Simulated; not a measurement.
# C$_{3}$H$_{9}$AlO$_{3}$ (SMILES CC(C)[O][Al]([OH])[OH]): what the fields show

```xyz
16

C     0.2205   -1.3938    0.8473
C    -0.2278   -0.7694   -0.4606
C     0.4858   -1.3715   -1.6535
O     0.0046    0.6216   -0.4586
Al   -0.3536    1.9059    0.5603
O     0.2064    3.4598    0.2017
O    -1.2871    1.6630    1.9491
H     0.0273   -2.4694    0.8527
H     1.2944   -1.2392    0.9881
H    -0.3118   -0.9484    1.6916
H    -1.3072   -0.9444   -0.5758
H     0.2910   -2.4443   -1.7234
H     0.1510   -0.8969   -2.5776
H     1.5646   -1.2198   -1.5617
H     0.7349    3.6437   -0.5728
H    -1.5163    2.3805    2.5375
```

Geometry: PBE0-D4/def2-TZVP.

These are results of RKS PBE0-D4/def2-TZVPP, not measurements.

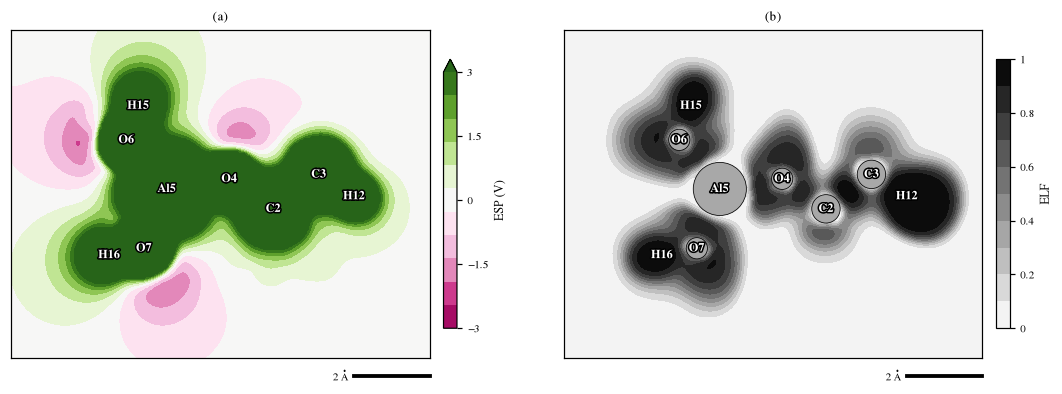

Figure 1. (a) electrostatic potential; (b) ELF on the plane of atoms C2, C3 and H12. Grey discs cover the atomic cores in the ELF map.

What does the map show?

Answer.
- The plane passes through C, O, Al and H nuclei.
- C–O (1.41 Å): the ELF peaks at about 0.90 between the atoms: a polar covalent bond.
- C–C (1.51 Å): the ELF peaks at about 0.95 between the atoms: localised, covalent bonding.
- Al–O (1.68 Å): the ELF peaks at about 0.85 in the valence shell of O, 0.6 Å from its nucleus, and is about 0.45 at the midpoint.
- O–H (0.96 Å): the ELF climbs to about 1 towards the hydrogen, as it does in any bond to H: an ordinary covalent bond to hydrogen.
- C–H (1.09 Å): the ELF climbs to about 1 towards the hydrogen; an ordinary covalent bond to hydrogen.
- The ELF also peaks beside O7, O4 and O6, away from the bonds: lone-pair regions.
- In this plane, outside the dense part of the molecule, the potential is most negative (−1.9 V) near O6.

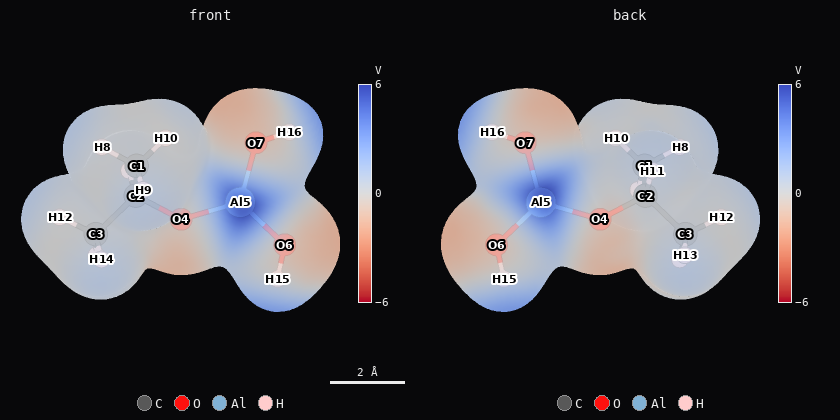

Figure 2. The electrostatic potential painted on the density surface at 0.004 e/bohr³, seen from the front and from behind; the colour scale runs from red (negative) to blue (positive).

Which sites attract a positive test charge, and which a negative one?

Answer. A positive charge is drawn to the negative regions and a negative charge to the positive ones. The most negative region (about −1.7 V, or −39 kcal/mol for a unit charge) lies over O6 and O7, the most positive (about +5.7 V, or +131 kcal/mol for a unit charge) over Al5.

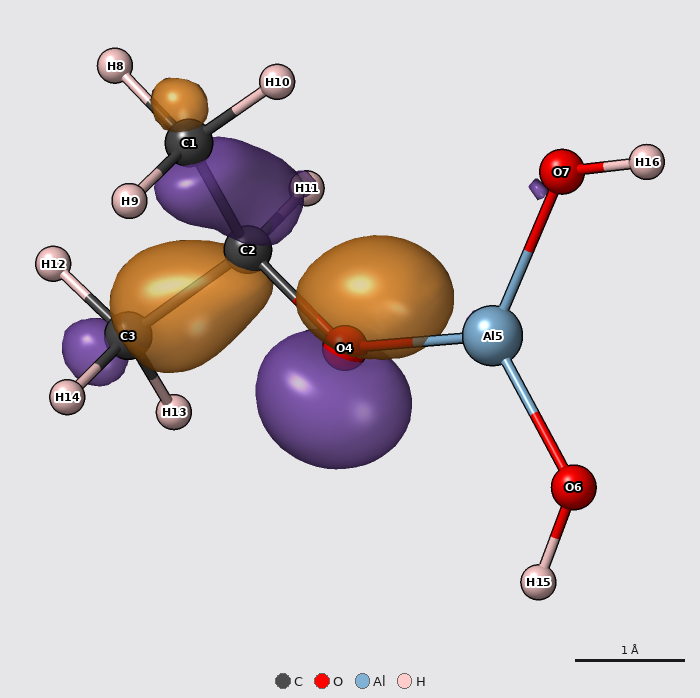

Figure 3. The HOMO−1 at ±0.2 Å⁻³ᐟ² (orange and purple are the two phases), seen at a tilt.

Describe this orbital and give its energy.

Answer. Its weight (Hirshfeld) is mainly on O4 (about 50 %), C2 (about 15 %), C3 (about 10 %), C1 (about 10 %) and Al5 (about 5 %). Its energy is −8.23 eV.

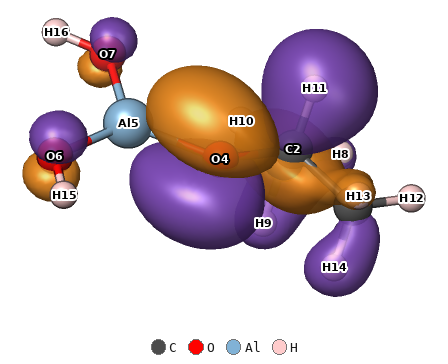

Figure 4. The HOMO at ±0.08 Å⁻³ᐟ² (orange and purple are the two phases), seen at an oblique angle.

Describe this orbital and give its energy.

Answer. Its weight (Hirshfeld) is mainly on O4 (about 50 %), C2 (about 15 %), H11 (about 10 %) and C1 (about 10 %). Its energy is −7.94 eV.

Run time: the PBE0-D4/def2-TZVPP single point behind this (16 atoms in its input) took 6.5 s of wall time on 4 threads of Arm Neoverse V1. Launch command: `dft run in.yaml --threads 4 --pin off --events-out ev --progress --plain --max-ram 11315MiB`. The host was shared, so the time is rough. The program was a development build.
